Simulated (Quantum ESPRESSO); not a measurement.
# Complex bands of SiC (zinc blende type) under compression and tension, part 3 of 4

Wanted: energy, gap and decay constants of SiC (zinc blende type) over a range of lattice constants.

Quantum ESPRESSO 7.5; plane-wave DFT, PBE, GBRV ultrasoft pseudopotentials.

So far: The starting structure; Ground state, a = 4.117 Å; Complex bands with pwcond.x, a = 4.117 Å; Self-consistent run, a = 4.183 Å.

**5. Complex band structure, a = 4.183 Å**

Level of this step: complex band structure by pwcond; plane-wave DFT, PBE, GBRV ultrasoft pseudopotentials (Quantum ESPRESSO).

File a1.cbs.in:

```
&inputcond
  outdir = './out'
  prefixl = 'a1.scf'
  band_file = 'a1.cbs'
  ikind = 0
  ewind = 4.0
  epsproj = 1e-05
  nz1 = 7
  energy0 = 4.5
  denergy = -0.1
/
3
  0.00000000 0.00000000 1.00000000
  0.50000000 0.00000000 1.00000000
  0.50000000 0.50000000 1.00000000
56
```

The run is started by

```sh
> OMP_NUM_THREADS=1 mpirun -n 4 pwcond.x -in a1.cbs.in > a1.cbs.out
```

Log:

```text
[banner, memory and clock lines left out]
Program PWCOND v.7.5 starts
[citation notice left out]

[...]
./out/a1.scf.save/

     IMPORTANT: XC functional enforced from input :
     Exchange-correlation= PBE
                           (   1   4   3   4   0   0   0)
     Any further DFT definition will be discarded
     Please, verify this is what you really want

     Reading collected, re-writing distributed wavefunctions

===== INPUT FILE containing the left lead =====

     GEOMETRY:

     lattice parameter (alat)  =       5.5895  a.u.
[...]
0.4957149   0.0000000   4.4000000
 Left moving states:
   k1(2pi/a)   k2(2pi/a)   E-Ef (eV)
  -0.4957139  -0.0000000   4.4000000
[... further energies and points left out ...]
---  E-Ef =   -0.9000000  k =    0.5000000   0.5000000
---  ie =         55  ik =          3
 Nchannels of the left tip =            0
 Right moving states:
   k1(2pi/a)   k2(2pi/a)   E-Ef (eV)
 Left moving states:
   k1(2pi/a)   k2(2pi/a)   E-Ef (eV)

---  E-Ef =   -1.0000000  k =    0.5000000   0.5000000
---  ie =         56  ik =          3
 Nchannels of the left tip =            0
 Right moving states:
   k1(2pi/a)   k2(2pi/a)   E-Ef (eV)
 Left moving states:
   k1(2pi/a)   k2(2pi/a)   E-Ef (eV)

[...]
```

Elapsed: 68 s, on 4 MPI ranks of Intel Xeon at 2.70GHz, shared host; peak memory 0.24 GiB; 4.5 min of CPU time.

Numbers from this step:

| Item | Value |
| --- | --- |
| energy of the peak at the zone centre | 0.8 eV |

**6. Self-consistent run, a = 4.249 Å**

File a2.scf.in:

```
&control
  prefix = 'a2.scf'
  outdir = './out'
  pseudo_dir = './pseudo'
  calculation = 'scf'
  tprnfor = .true.
/
&system
  ibrav = 0
  nat = 4
  ntyp = 2
  ecutwfc = 40
  ecutrho = 200
  occupations = 'fixed'
  nbnd = 12
/
&electrons
  conv_thr = 1e-09
  mixing_beta = 0.6
  electron_maxstep = 120
/
ATOMIC_SPECIES
  Si  28.0850  si_pbe_v1.uspp.F.UPF
  C   12.0110  c_pbe_v1.2.uspp.F.UPF
CELL_PARAMETERS angstrom
  3.00449671326164 0.00000000000000 0.00000000000000
  0.00000000000000 3.00449671326164 0.00000000000000
  0.00000000000000 0.00000000000000 4.24900000000000
ATOMIC_POSITIONS crystal
  Si  0.000000000000 0.000000000000 0.000000000000
  C   0.500000000000 0.000000000000 0.250000000000
  Si  0.500000000000 0.500000000000 0.500000000000
  C   0.000000000000 0.500000000000 0.750000000000
K_POINTS automatic
  8 8 6 0 0 0
```

The run is started by

```sh
> OMP_NUM_THREADS=1 mpirun -n 4 pw.x -nk 4 -in a2.scf.in > a2.scf.out
```

Log:

```text
[banner, memory and clock lines left out]
Program PWSCF v.7.5 starts
[...]
Message from routine setup:
[...]
number of electrons       =        16.00
     number of Kohn-Sham states=           12
     kinetic-energy cutoff     =      40.0000  Ry
     charge density cutoff     =     200.0000  Ry
[...]
number of k points=    60
[...]
Dense  grid:    12401 G-vectors     FFT dimensions: (  25,  25,  40)
[...]
Starting wfcs are   16 randomized atomic wfcs
[...]
estimated scf accuracy    <       0.93321692 Ry
[...]
estimated scf accuracy    <       0.10416289 Ry
[...]
estimated scf accuracy    <       0.00497654 Ry
[...]
estimated scf accuracy    <       0.00182219 Ry
[...]
estimated scf accuracy    <       0.00003179 Ry
[...]
estimated scf accuracy    <       0.00000004 Ry
[...]
estimated scf accuracy    <       0.00000024 Ry
[...]
estimated scf accuracy    <       0.00000002 Ry
[...]
highest occupied, lowest unoccupied level (ev):    10.4370   11.7329
!    total energy              =     -42.21675364 Ry
     estimated scf accuracy    <          8.9E-10 Ry
[...]
one-electron contribution =      12.63727638 Ry
     hartree contribution      =       4.55964203 Ry
     xc contribution           =     -16.47732727 Ry
     ewald contribution        =     -42.93634479 Ry
     convergence has been achieved in   9 iterations
[...]
Total force =     0.000004     Total SCF correction =     0.000001
[...]
```

Wall time 7.6 s (4 MPI ranks); peak memory 0.27 GiB; 29 s of CPU time.

This step gave:

| Item | Value |
| --- | --- |
| free energy | -574.3882 eV |
| valence top, on the run's zero | 10.44 eV |
| conduction bottom, on the run's zero | 11.73 eV |
| gap by band count | 1.296 eV |

The run needed 9 iterations to bring the estimated error under 1e-09 Ry.

**7. Complex band structure, a = 4.249 Å**

a2.cbs.in is the input of step 5 with these lines changed:

```diff
@@ -2,4 +2,4 @@
   outdir = './out'
-  prefixl = 'a1.scf'
-  band_file = 'a1.cbs'
+  prefixl = 'a2.scf'
+  band_file = 'a2.cbs'
   ikind = 0
```

The run is started by

```sh
> OMP_NUM_THREADS=1 mpirun -n 4 pwcond.x -in a2.cbs.in > a2.cbs.out
```

Log:

```text
[banner, memory and clock lines left out]
Program PWCOND v.7.5 starts
[citation notice left out]

[...]
./out/a2.scf.save/

     IMPORTANT: XC functional enforced from input :
     Exchange-correlation= PBE
                           (   1   4   3   4   0   0   0)
     Any further DFT definition will be discarded
     Please, verify this is what you really want

     Reading collected, re-writing distributed wavefunctions

===== INPUT FILE containing the left lead =====

     GEOMETRY:

     lattice parameter (alat)  =       5.6777  a.u.
[...]
-0.4901962  -0.0000000   4.4000000
 Left moving states:
   k1(2pi/a)   k2(2pi/a)   E-Ef (eV)
   0.4901962  -0.0000000   4.4000000
[... further energies and points left out ...]
---  E-Ef =   -0.9000000  k =    0.5000000   0.5000000
---  ie =         55  ik =          3
 Nchannels of the left tip =            0
 Right moving states:
   k1(2pi/a)   k2(2pi/a)   E-Ef (eV)
 Left moving states:
   k1(2pi/a)   k2(2pi/a)   E-Ef (eV)

---  E-Ef =   -1.0000000  k =    0.5000000   0.5000000
---  ie =         56  ik =          3
 Nchannels of the left tip =            0
 Right moving states:
   k1(2pi/a)   k2(2pi/a)   E-Ef (eV)
 Left moving states:
   k1(2pi/a)   k2(2pi/a)   E-Ef (eV)

[...]
```

Run time: 73 s. Hardware: 4 MPI ranks; peak memory 0.25 GiB; 4.8 min of CPU time.

This step gave:

- peak of the smallest κ at the zone centre: 0.274 Å⁻¹

**8. Ground state, a = 4.314 Å**

a3.scf.in is the input of step 6 with these lines changed:

```diff
@@ -1,3 +1,3 @@
 &control
-  prefix = 'a2.scf'
+  prefix = 'a3.scf'
   outdir = './out'
@@ -25,5 +25,5 @@
 CELL_PARAMETERS angstrom
-  3.00449671326164 0.00000000000000 0.00000000000000
-  0.00000000000000 3.00449671326164 0.00000000000000
-  0.00000000000000 0.00000000000000 4.24900000000000
+  3.05045865403877 0.00000000000000 0.00000000000000
+  0.00000000000000 3.05045865403877 0.00000000000000
+  0.00000000000000 0.00000000000000 4.31400000000000
 ATOMIC_POSITIONS crystal
```

The run is started by

```sh
> OMP_NUM_THREADS=1 mpirun -n 4 pw.x -nk 4 -in a3.scf.in > a3.scf.out
```

Log:

```text
[banner, memory and clock lines left out]
Program PWSCF v.7.5 starts
[...]
Message from routine setup:
[...]
number of electrons       =        16.00
     number of Kohn-Sham states=           12
     kinetic-energy cutoff     =      40.0000  Ry
     charge density cutoff     =     200.0000  Ry
[...]
number of k points=    60
[...]
Dense  grid:    12857 G-vectors     FFT dimensions: (  25,  25,  40)
[...]
Starting wfcs are   16 randomized atomic wfcs
[...]
estimated scf accuracy    <       0.89222078 Ry
[...]
estimated scf accuracy    <       0.11569902 Ry
[...]
estimated scf accuracy    <       0.00521302 Ry
[...]
estimated scf accuracy    <       0.00212313 Ry
[...]
estimated scf accuracy    <       0.00001043 Ry
[...]
estimated scf accuracy    <       0.00000012 Ry
[...]
estimated scf accuracy    <       0.00000004 Ry
[...]
estimated scf accuracy    <       0.00000002 Ry
[...]
highest occupied, lowest unoccupied level (ev):     9.8440   11.1845
!    total energy              =     -42.23020888 Ry
     estimated scf accuracy    <          8.2E-11 Ry
[...]
one-electron contribution =      11.76900934 Ry
     hartree contribution      =       4.62475859 Ry
     xc contribution           =     -16.33456350 Ry
     ewald contribution        =     -42.28941331 Ry
     convergence has been achieved in   9 iterations
[...]
Total force =     0.000006     Total SCF correction =     0.000008
[...]
```

Run time: 6 s. Hardware: 4 MPI ranks; peak memory 0.27 GiB; 22 s of CPU time.

This step gave:

```
free energy                          : -574.5713 eV
valence top, on the run's zero       : 9.844 eV
conduction bottom, on the run's zero : 11.18 eV
gap by band count                    : 1.340 eV
```

**9. Complex band structure, a = 4.314 Å**

a3.cbs.in is the input of step 7 with these lines changed:

```diff
@@ -2,4 +2,4 @@
   outdir = './out'
-  prefixl = 'a2.scf'
-  band_file = 'a2.cbs'
+  prefixl = 'a3.scf'
+  band_file = 'a3.cbs'
   ikind = 0
```

The run is started by

```sh
> OMP_NUM_THREADS=1 mpirun -n 4 pwcond.x -in a3.cbs.in > a3.cbs.out
```

Log:

```text
[banner, memory and clock lines left out]
Program PWCOND v.7.5 starts
[citation notice left out]

[...]
./out/a3.scf.save/

     IMPORTANT: XC functional enforced from input :
     Exchange-correlation= PBE
                           (   1   4   3   4   0   0   0)
     Any further DFT definition will be discarded
     Please, verify this is what you really want

     Reading collected, re-writing distributed wavefunctions

===== INPUT FILE containing the left lead =====

     GEOMETRY:

     lattice parameter (alat)  =       5.7645  a.u.
[...]
-0.4746108  -0.0000000   4.4000000
 Left moving states:
   k1(2pi/a)   k2(2pi/a)   E-Ef (eV)
   0.4746107  -0.0000000   4.4000000
[... further energies and points left out ...]
---  E-Ef =   -0.9000000  k =    0.5000000   0.5000000
---  ie =         55  ik =          3
 Nchannels of the left tip =            0
 Right moving states:
   k1(2pi/a)   k2(2pi/a)   E-Ef (eV)
 Left moving states:
   k1(2pi/a)   k2(2pi/a)   E-Ef (eV)

---  E-Ef =   -1.0000000  k =    0.5000000   0.5000000
---  ie =         56  ik =          3
 Nchannels of the left tip =            0
 Right moving states:
   k1(2pi/a)   k2(2pi/a)   E-Ef (eV)
 Left moving states:
   k1(2pi/a)   k2(2pi/a)   E-Ef (eV)

[...]
```

Wall time 62 s (4 MPI ranks); peak memory 0.25 GiB.

Read from the output:

* peak of the smallest κ at the zone centre: 0.277 Å⁻¹
* energy of the peak at the zone centre: 0.9 eV

**10. Self-consistent run, a = 4.38 Å**

a4.scf.in is the input of step 8 with these lines changed:

```diff
@@ -1,3 +1,3 @@
 &control
-  prefix = 'a3.scf'
+  prefix = 'a4.scf'
   outdir = './out'
@@ -25,5 +25,5 @@
 CELL_PARAMETERS angstrom
-  3.05045865403877 0.00000000000000 0.00000000000000
-  0.00000000000000 3.05045865403877 0.00000000000000
-  0.00000000000000 0.00000000000000 4.31400000000000
+  3.09712770159708 0.00000000000000 0.00000000000000
+  0.00000000000000 3.09712770159708 0.00000000000000
+  0.00000000000000 0.00000000000000 4.38000000000000
 ATOMIC_POSITIONS crystal
```

The run is started by

```sh
> OMP_NUM_THREADS=1 mpirun -n 4 pw.x -nk 4 -in a4.scf.in > a4.scf.out
```

Log:

```text
[banner, memory and clock lines left out]
Program PWSCF v.7.5 starts
[...]
Message from routine setup:
[...]
number of electrons       =        16.00
     number of Kohn-Sham states=           12
     kinetic-energy cutoff     =      40.0000  Ry
     charge density cutoff     =     200.0000  Ry
[...]
number of k points=    60
[...]
Dense  grid:    13637 G-vectors     FFT dimensions: (  27,  27,  40)
[...]
Starting wfcs are   16 randomized atomic wfcs
[...]
estimated scf accuracy    <       0.85306833 Ry
[...]
estimated scf accuracy    <       0.12792837 Ry
[...]
estimated scf accuracy    <       0.00548009 Ry
[...]
estimated scf accuracy    <       0.00250080 Ry
[...]
estimated scf accuracy    <       0.00000844 Ry
[...]
estimated scf accuracy    <       0.00000068 Ry
[...]
estimated scf accuracy    <       0.00000020 Ry
[...]
estimated scf accuracy    <       0.00000002 Ry
[...]
highest occupied, lowest unoccupied level (ev):     9.2699   10.6523
!    total energy              =     -42.23443180 Ry
     estimated scf accuracy    <          2.5E-10 Ry
[...]
one-electron contribution =      10.92205640 Ry
     hartree contribution      =       4.69130409 Ry
     xc contribution           =     -16.19561672 Ry
     ewald contribution        =     -41.65217557 Ry
     convergence has been achieved in   9 iterations
[...]
Total force =     0.000000     Total SCF correction =     0.000001
[...]
```

Wall time 5.4 s (4 MPI ranks); peak memory 0.28 GiB; 20 s of CPU time.

This step gave:

* free energy: -574.6287 eV
* valence top, on the run's zero: 9.270 eV
* conduction bottom, on the run's zero: 10.65 eV
* gap by band count: 1.382 eV

**11. Complex bands with pwcond.x, a = 4.38 Å**

a4.cbs.in is the input of step 9 with these lines changed:

```diff
@@ -2,4 +2,4 @@
   outdir = './out'
-  prefixl = 'a3.scf'
-  band_file = 'a3.cbs'
+  prefixl = 'a4.scf'
+  band_file = 'a4.cbs'
   ikind = 0
```

The run is started by

```sh
> OMP_NUM_THREADS=1 mpirun -n 4 pwcond.x -in a4.cbs.in > a4.cbs.out
```

Log:

```text
[banner, memory and clock lines left out]
Program PWCOND v.7.5 starts
[citation notice left out]

[...]
./out/a4.scf.save/

     IMPORTANT: XC functional enforced from input :
     Exchange-correlation= PBE
                           (   1   4   3   4   0   0   0)
     Any further DFT definition will be discarded
     Please, verify this is what you really want

     Reading collected, re-writing distributed wavefunctions

===== INPUT FILE containing the left lead =====

     GEOMETRY:

     lattice parameter (alat)  =       5.8527  a.u.
[...]
Left moving states:
   k1(2pi/a)   k2(2pi/a)   E-Ef (eV)
  -0.1261381   0.0000000   4.4000000
   0.4570529  -0.0000000   4.4000000
[... further energies and points left out ...]
---  E-Ef =   -0.9000000  k =    0.5000000   0.5000000
---  ie =         55  ik =          3
 Nchannels of the left tip =            0
 Right moving states:
   k1(2pi/a)   k2(2pi/a)   E-Ef (eV)
 Left moving states:
   k1(2pi/a)   k2(2pi/a)   E-Ef (eV)

---  E-Ef =   -1.0000000  k =    0.5000000   0.5000000
---  ie =         56  ik =          3
 Nchannels of the left tip =            0
 Right moving states:
   k1(2pi/a)   k2(2pi/a)   E-Ef (eV)
 Left moving states:
   k1(2pi/a)   k2(2pi/a)   E-Ef (eV)

[...]
```

The job ended after 60 s (4 MPI ranks; peak memory 0.25 GiB; 4 min of CPU time).

Read from the output:

* peak of the smallest κ at the zone centre: 0.268 Å⁻¹

K across = (0, 0) in the cell's reciprocal vectors; values within 0.0025 1/Å of each other count once, columns are sorted by size at each energy, a dash where no further value was kept. Im kz of the slowest decaying states against energy, zero at the highest filled level of the SCF mesh:

```csv
energy (eV),decay 1 (Å⁻¹),decay 2 (Å⁻¹),decay 3 (Å⁻¹)
-1.000,0.659,1.20,2.05
-0.500,0.583,1.14,2.02
0.000,0.016,0.019,0.497
0.500,0.208,0.262,0.396
1.000,0.261,0.279,0.348
1.500,0.323,0.401,0.867
2.000,0.35,0.434,0.784
2.500,0.365,0.454,0.692
3.000,0.37,0.463,0.585
3.500,0.365,0.454,0.464
4.000,0.269,0.35,0.456
4.500,0.324,0.44,1.64
```

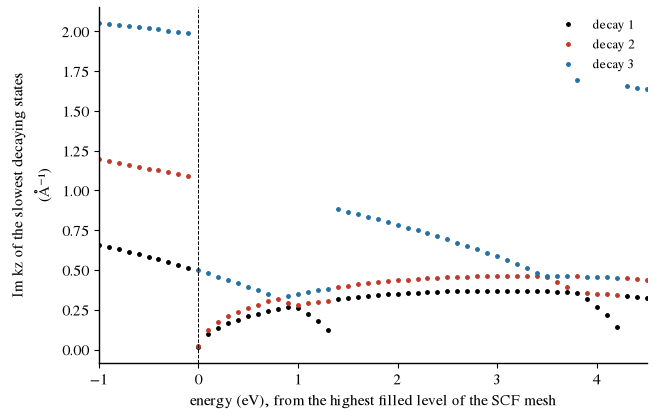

Im kz of the slowest decaying states, plotted against energy.

**12. Self-consistent run, a = 4.446 Å**

a5.scf.in is the input of step 10 with these lines changed:

```diff
@@ -1,3 +1,3 @@
 &control
-  prefix = 'a4.scf'
+  prefix = 'a5.scf'
   outdir = './out'
@@ -25,5 +25,5 @@
 CELL_PARAMETERS angstrom
-  3.09712770159708 0.00000000000000 0.00000000000000
-  0.00000000000000 3.09712770159708 0.00000000000000
-  0.00000000000000 0.00000000000000 4.38000000000000
+  3.14379674915539 0.00000000000000 0.00000000000000
+  0.00000000000000 3.14379674915539 0.00000000000000
+  0.00000000000000 0.00000000000000 4.44600000000000
 ATOMIC_POSITIONS crystal
```

The run is started by

```sh
> OMP_NUM_THREADS=1 mpirun -n 4 pw.x -nk 4 -in a5.scf.in > a5.scf.out
```

Log:

```text
[banner, memory and clock lines left out]
Program PWSCF v.7.5 starts
[...]
Message from routine setup:
[...]
number of electrons       =        16.00
     number of Kohn-Sham states=           12
     kinetic-energy cutoff     =      40.0000  Ry
     charge density cutoff     =     200.0000  Ry
[...]
number of k points=    60
[...]
Dense  grid:    14197 G-vectors     FFT dimensions: (  27,  27,  40)
[...]
Starting wfcs are   16 randomized atomic wfcs
[...]
estimated scf accuracy    <       0.81661872 Ry
[...]
estimated scf accuracy    <       0.14113290 Ry
[...]
estimated scf accuracy    <       0.00575196 Ry
[...]
estimated scf accuracy    <       0.00293265 Ry
[...]
estimated scf accuracy    <       0.00005442 Ry
[...]
estimated scf accuracy    <       0.00000905 Ry
[...]
estimated scf accuracy    <       0.00000011 Ry
[...]
estimated scf accuracy    <       0.00000010 Ry
[...]
estimated scf accuracy    <          1.1E-09 Ry
[...]
highest occupied, lowest unoccupied level (ev):     8.7230   10.1432
!    total energy              =     -42.23029105 Ry
     estimated scf accuracy    <          3.8E-10 Ry
[...]
one-electron contribution =      10.10778508 Ry
     hartree contribution      =       4.75824522 Ry
     xc contribution           =     -16.06246418 Ry
     ewald contribution        =     -41.03385718 Ry
     convergence has been achieved in  10 iterations
[...]
Total force =     0.000000     Total SCF correction =     0.000000
[...]
```

It took 5.8 s on 4 MPI ranks; peak memory 0.28 GiB; 21 s of CPU time.

This step gave:

```
free energy                          : -574.5724 eV
valence top, on the run's zero       : 8.723 eV
conduction bottom, on the run's zero : 10.14 eV
gap by band count                    : 1.420 eV
```

**13. Complex band structure, a = 4.446 Å**

a5.cbs.in is the input of step 11 with these lines changed:

```diff
@@ -2,4 +2,4 @@
   outdir = './out'
-  prefixl = 'a4.scf'
-  band_file = 'a4.cbs'
+  prefixl = 'a5.scf'
+  band_file = 'a5.cbs'
   ikind = 0
```

The run is started by

```sh
> OMP_NUM_THREADS=1 mpirun -n 4 pwcond.x -in a5.cbs.in > a5.cbs.out
```

Log:

```text
[banner, memory and clock lines left out]
Program PWCOND v.7.5 starts
[citation notice left out]

[...]
./out/a5.scf.save/

     IMPORTANT: XC functional enforced from input :
     Exchange-correlation= PBE
                           (   1   4   3   4   0   0   0)
     Any further DFT definition will be discarded
     Please, verify this is what you really want

     Reading collected, re-writing distributed wavefunctions

===== INPUT FILE containing the left lead =====

     GEOMETRY:

     lattice parameter (alat)  =       5.9409  a.u.
[...]
Left moving states:
   k1(2pi/a)   k2(2pi/a)   E-Ef (eV)
  -0.1887140   0.0000000   4.4000000
   0.4376939  -0.0000000   4.4000000
[... further energies and points left out ...]
---  E-Ef =   -0.9000000  k =    0.5000000   0.5000000
---  ie =         55  ik =          3
 Nchannels of the left tip =            0
 Right moving states:
   k1(2pi/a)   k2(2pi/a)   E-Ef (eV)
 Left moving states:
   k1(2pi/a)   k2(2pi/a)   E-Ef (eV)

---  E-Ef =   -1.0000000  k =    0.5000000   0.5000000
---  ie =         56  ik =          3
 Nchannels of the left tip =            0
 Right moving states:
   k1(2pi/a)   k2(2pi/a)   E-Ef (eV)
 Left moving states:
   k1(2pi/a)   k2(2pi/a)   E-Ef (eV)

[...]
```

It took 71 s on 4 MPI ranks; peak memory 0.25 GiB.

Read from the output:

- energy of the peak at the zone centre: 1 eV

(Continued in part 4 of 4.)

[Logs are printed without paths, hosts, clocks, repeated set-up lines and the standing remarks that a program may print on its own settings, such as how far it seeks lower states.]

[Hosts, paths, dates, database ids (printed as entryN), source tags and the programs' standing remarks are cut or masked in the printed files.]

[Maps of the electrostatic potential energy from the unnamed code leave out the sawtooth potential of an applied field or a dipole correction, so their vacuum need not be flat; planar profiles and work functions include it.]
